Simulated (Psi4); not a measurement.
## Energy and gradient calculation of CH3AlO (part 1 of 2)

The run: energy and gradient calculation of CH3AlO, SMILES [CH3][Al]=[O]. Method and program: CCD/6-31G*, RHF (Psi4 1.11).

The geometry comes from this level: PBE0-D4/def2-TZVP.

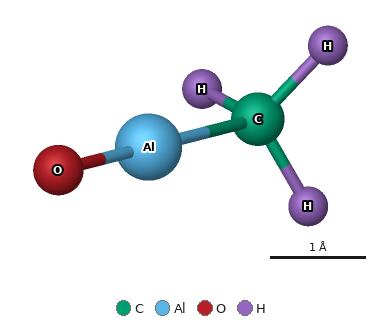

**Figure 1.** The input geometry (ball-and-stick view, seen at a tilt). Sticks mark near contacts.

## The input (job.py)
```python
import psi4

psi4.set_memory('1600 MB')
psi4.set_num_threads(1)
psi4.set_output_file('output.dat', False)

molecule = psi4.geometry("""
C     -0.412500     0.498200    -0.315400
Al     0.696700    -0.841400     0.532500
O      1.611700    -1.946300     1.232100
H      0.065200     1.479100    -0.263900
H     -1.383600     0.560900     0.180800
H     -0.577400     0.249400    -1.366100
symmetry c1
""")

options = {'cc_type': 'df', 'scf_type': 'df'}
psi4.set_options(options)

result = psi4.gradient("ccd/6-31G*", molecule=molecule)
print('gradient / Eh bohr^-1')
print(result.np.round(6))
for k, v in sorted(psi4.core.scalar_variables().items()):
    print(f'{k:45s} {v:18.10f}')
```

Hardware: 1 thread of AMD EPYC (Zen 5), 16 GiB of memory available, shared host.

Command:
```bash
python job.py
```

## Output
```
Psi4 1.11 release

gradient() will perform analytic gradient computation.
    For method 'CCD', SCF Algorithm Type (re)set to DISK_DF.

   => Loading Basis Set <=

    Name: 6-31G*
    Role: ORBITAL
    Keyword: BASIS

         ---------------------------------------------------------
                                   SCF
                              RHF Reference
                        1 Threads,   1525 MiB Core
         ---------------------------------------------------------

  ==> Geometry <==

    Molecular point group: c1
    Full point group: C1

    Geometry (in Angstrom), charge = 0, multiplicity = 1:

       Center              X                  Y                   Z               Mass
    ------------   -----------------  -----------------  -----------------  -----------------
         C           -1.062783685352     1.283501906255    -0.812463779301    12.000000000000
         AL           0.046416314648    -0.056098093745     0.035436220699    26.981538530000
         O            0.961416314648    -1.160998093745     0.735036220699    15.994914619570
         H           -0.585083685352     2.264401906255    -0.760963779301     1.007825032230
         H           -2.033883685352     1.346201906255    -0.316263779301     1.007825032230
         H           -1.227683685352     1.034701906255    -1.863163779301     1.007825032230

  Running in c1 symmetry.

  Rotational constants: A =      5.32716  B =      0.16349  C =      0.16349 [cm^-1]
  Rotational constants: A = 159704.10692  B =   4901.19186  C =   4901.18982 [MHz]
  Nuclear repulsion =   83.909553177892164

  Charge       = 0
  Multiplicity = 1
  Electrons    = 30
  Nalpha       = 15
  Nbeta        = 15

  ==> Algorithm <==

  SCF Algorithm Type is DISK_DF.
  DIIS enabled.
  MOM disabled.
  Fractional occupation disabled.
  Guess Type is SAD.
  Energy threshold   = 1.00e-10
  Density threshold  = 1.00e-10
  Integral threshold = 1.00e-12

  ==> Primary Basis <==

  Basis Set: 6-31G*
    Blend: 6-31G*
    Number of shells: 26
    Number of basis functions: 55
    Number of Cartesian functions: 55
    Spherical Harmonics?: false
    Max angular momentum: 2

   => Loading Basis Set <=

    Name: (6-31G* AUX)
    Role: JKFIT
    Keyword: DF_BASIS_SCF

  ==> Integral Setup <==

  ==> DiskDFJK: Density-Fitted J/K Matrices <==

    J tasked:                  Yes
    K tasked:                  Yes
    wK tasked:                  No
    Integrals threads:           1
    Memory [MiB]:             1144
    Algorithm:                Core
    Integral Cache:           SAVE
    Schwarz Cutoff:          1E-12
    Fitting Condition:       1E-10

   => Auxiliary Basis Set <=

  Basis Set: (6-31G* AUX)
    Blend: CC-PVDZ-JKFIT
    Number of shells: 111
    Number of basis functions: 367
    Number of Cartesian functions: 367
    Spherical Harmonics?: false
    Max angular momentum: 3

  Minimum eigenvalue in the overlap matrix is 8.3269101610E-03.
  Reciprocal condition number of the overlap matrix is 1.3515977265E-03.
    Using symmetric orthogonalization.

  ==> Pre-Iterations <==

  SCF Guess: Superposition of Atomic Densities via on-the-fly atomic UHF (no occupation information).

   -------------------------
    Irrep   Nso     Nmo
   -------------------------
     A         55      55
   -------------------------
    Total      55      55
   -------------------------

  ==> Iterations <==

                           Total Energy        Delta E     RMS |[F,P]|

   @DF-RHF iter SAD:  -355.10885426515216   -3.55109e+02   0.00000e+00
   @DF-RHF iter   1:  -356.08541258076366   -9.76558e-01   1.34850e-02 ADIIS/DIIS
   @DF-RHF iter   2:  -356.02505049092400    6.03621e-02   1.58005e-02 ADIIS/DIIS
   @DF-RHF iter   3:  -356.34802401470392   -3.22974e-01   1.46555e-03 ADIIS/DIIS
   @DF-RHF iter   4:  -356.35151353540732   -3.48952e-03   3.93494e-04 ADIIS/DIIS
   @DF-RHF iter   5:  -356.35185055790646   -3.37022e-04   8.72621e-05 DIIS
   @DF-RHF iter   6:  -356.35187485824537   -2.43003e-05   1.36043e-05 DIIS
   @DF-RHF iter   7:  -356.35187572244257   -8.64197e-07   2.60198e-06 DIIS
   @DF-RHF iter   8:  -356.35187575510639   -3.26638e-08   7.29186e-07 DIIS
   @DF-RHF iter   9:  -356.35187575913392   -4.02753e-09   2.84510e-07 DIIS
   @DF-RHF iter  10:  -356.35187575988272   -7.48798e-10   9.28442e-08 DIIS
   @DF-RHF iter  11:  -356.35187575994763   -6.49152e-11   1.62299e-08 DIIS
   @DF-RHF iter  12:  -356.35187575994911   -1.47793e-12   3.24020e-09 DIIS
   @DF-RHF iter  13:  -356.35187575994883    2.84217e-13   7.85144e-10 DIIS
   @DF-RHF iter  14:  -356.35187575994865    1.70530e-13   1.71244e-10 DIIS
   @DF-RHF iter  15:  -356.35187575994883   -1.70530e-13   3.21007e-11 DIIS
  Energy and wave function converged.

  ==> Post-Iterations <==

    Orbital Energies [Eh]
    ---------------------

    Doubly Occupied:

       1A    -58.460954     2A    -20.464668     3A    -11.251746
       4A     -4.891909     5A     -3.205905     6A     -3.205905
       7A     -3.202250     8A     -1.141917     9A     -0.970598
      10A     -0.593212    11A     -0.593182    12A     -0.516158
      13A     -0.424692    14A     -0.382230    15A     -0.382230

    Virtual:

      16A      0.055216    17A      0.092542    18A      0.092543
      19A      0.189596    20A      0.248269    21A      0.248279
      22A      0.311683    23A      0.360359    24A      0.363829
      25A      0.363840    26A      0.607966    27A      0.651064
      28A      0.651066    29A      0.691547    30A      0.691560
      31A      0.813904    32A      0.896791    33A      0.896818
      34A      1.139205    35A      1.139261    36A      1.159561
      37A      1.287475    38A      1.356848    39A      1.370806
      40A      1.370806    41A      1.487708    42A      1.701372
      43A      1.982694    44A      1.982710    45A      2.219166
      46A      2.219166    47A      2.291711    48A      2.445273
      49A      2.445276    50A      2.557117    51A      2.557166
      52A      2.560571    53A      3.009470    54A      4.227522
      55A      4.618544

    Final Occupation by Irrep:
              A
    DOCC [    15 ]
    NA   [    15 ]
    NB   [    15 ]

  @DF-RHF Final Energy:  -356.35187575994883

   => Energetics <=

    Nuclear Repulsion Energy =             83.9095531778921639
    One-Electron Energy =                -661.1477446626701067
    Two-Electron Energy =                 220.8863157248291600
    Total Energy =                       -356.3518757599488254

Computation Completed

Properties will be evaluated at   0.000000,   0.000000,   0.000000 [a0]

Properties computed using the SCF density matrix

 Multipole Moments:

 ------------------------------------------------------------------------------------
     Multipole            Electronic (a.u.)      Nuclear  (a.u.)        Total (a.u.)
 ------------------------------------------------------------------------------------

 L = 1.  Multiply by 2.5417464519 to convert [e a0] to [Debye]
 Dipole X            :          2.2483743           -3.6445458           -1.3961715
 Dipole Y            :         -2.7154116            4.4012802            1.6858686
 Dipole Z            :          1.7183412           -2.7858595           -1.0675183
 Magnitude           :                                                    2.4353733

 ------------------------------------------------------------------------------------

	total time  =          0 seconds =       0.00 minutes
  Constructing Basis Sets for DFOCC...

   => Loading Basis Set <=

    Name: (6-31G* AUX)
    Role: JKFIT
    Keyword: DF_BASIS_SCF

   => Loading Basis Set <=

    Name: (6-31G* AUX)
    Role: RIFIT
    Keyword: DF_BASIS_CC

  Module DFOCC Options:
  ----------------------------------------------------------------------------
  ACTIVE                        => (empty)
  BASIS_RELATIVISTIC            => (empty)
  BENCH                         => (empty)
  CC_DIIS_MAX_VECS              => (empty)
  CC_DIIS_MIN_VECS              => (empty)
  CC_LAMBDA                     => (empty)
  CC_MAXITER                    => (empty)
  CC_TYPE                       => DF              !
  CHOLESKY                      => (empty)
  CHOLESKY_TOLERANCE            => (empty)
  CI_TYPE                       => (empty)
  COMPUT_S2                     => (empty)
  CUBEPROP_BASIS_FUNCTIONS      => (empty)
  CUBEPROP_FILEPATH             => (empty)
  CUBEPROP_ISOCONTOUR_THRESHOLD => (empty)
  CUBEPROP_ORBITALS             => (empty)
  CUBEPROP_TASKS                => (empty)
  CUBIC_BASIS_TOLERANCE         => (empty)
  CUBIC_BLOCK_MAX_POINTS        => (empty)
  CUBIC_GRID_OVERAGE            => (empty)
  CUBIC_GRID_SPACING            => (empty)
  CUTOFF                        => (empty)
  DDX                           => (empty)
  DEBUG                         => (empty)
  DERTYPE                       => FIRST           !
  DF_BASIS_CC                   => (empty)
  DIE_IF_NOT_CONVERGED          => (empty)
  DKH_ORDER                     => (empty)
  DOCC                          => (empty)
  DO_DIIS                       => (empty)
  DO_LEVEL_SHIFT                => (empty)
  DO_SCS                        => FALSE           !
  DO_SOS                        => FALSE           !
  E3_SCALE                      => (empty)
  EKT_IP                        => (empty)
  EXTERNAL_POTENTIAL_SYMMETRY   => (empty)
  E_CONVERGENCE                 => 1e-08           !
  FREEZE_CORE                   => (empty)
  FREEZE_CORE_POLICY            => (empty)
  FROZEN_DOCC                   => (empty)
  FROZEN_UOCC                   => (empty)
  HESS_TYPE                     => (empty)
  INTEGRAL_CUTOFF               => (empty)
  INTEGRAL_PACKAGE              => (empty)
  LEVEL_SHIFT                   => (empty)
  LINEQ_SOLVER                  => (empty)
  LITERAL_CFOUR                 => (empty)
  LS_THC_BASIS_TOLERANCE        => (empty)
  LS_THC_DF                     => (empty)
  LS_THC_PRUNING_SCHEME         => (empty)
  LS_THC_RADIAL_POINTS          => (empty)
  LS_THC_SPHERICAL_POINTS       => (empty)
  LS_THC_S_EPSILON              => (empty)
  LS_THC_WEIGHTS_TOLERANCE      => (empty)
  MAT_NUM_COLUMN_PRINT          => (empty)
  MAX_MOGRAD_CONVERGENCE        => (empty)
  MAX_RADIAL_MOMENT             => (empty)
  MBIS_D_CONVERGENCE            => (empty)
  MBIS_MAXITER                  => (empty)
  MBIS_PRUNING_SCHEME           => (empty)
  MBIS_RADIAL_POINTS            => (empty)
  MBIS_SPHERICAL_POINTS         => (empty)
  MOLDEN_WITH_VIRTUAL           => (empty)
  MOLDEN_WRITE                  => (empty)
  MO_DIIS_NUM_VECS              => (empty)
  MO_MAXITER                    => (empty)
  MO_STEP_MAX                   => (empty)
  MP2_AMP_TYPE                  => (empty)
  MP2_OS_SCALE                  => (empty)
  MP2_SOS_SCALE                 => (empty)
  MP2_SOS_SCALE2                => (empty)
  MP2_SS_SCALE                  => (empty)
  MP2_TYPE                      => (empty)
  MP_TYPE                       => (empty)
  NAT_ORBS                      => FALSE           !
  NUM_FROZEN_DOCC               => (empty)
  NUM_FROZEN_UOCC               => (empty)
  NUM_GPUS                      => (empty)
  OCC_ORBS_PRINT                => (empty)
  OEPROP                        => (empty)
  OO_SCALE                      => (empty)
  OPT_METHOD                    => (empty)
  ORBITAL_OPTIMIZER_PACKAGE     => (empty)
  ORB_OPT                       => FALSE           !
  ORB_RESP_SOLVER               => (empty)
  ORTH_TYPE                     => (empty)
  PARENT_SYMMETRY               => (empty)
  PCG_BETA_TYPE                 => (empty)
  PCG_CONVERGENCE               => (empty)
  PCG_MAXITER                   => (empty)
  PCM                           => (empty)
  PE                            => (empty)
  PPL_TYPE                      => (empty)
  PRINT                         => (empty)
  PRINT_NOONS                   => (empty)
  PROPERTIES                    => (empty)
  PROPERTIES_ORIGIN             => (empty)
  PUREAM                        => (empty)
  QCHF                          => (empty)
  QC_MODULE                     => (empty)
  RAS1                          => (empty)
  RAS2                          => (empty)
  RAS3                          => (empty)
```

Run time: the Psi4 run behind this (6 atoms in its input) took 5.1 s on one thread of AMD EPYC 9R45 (Zen 5). The machine was shared, so the time is rough.
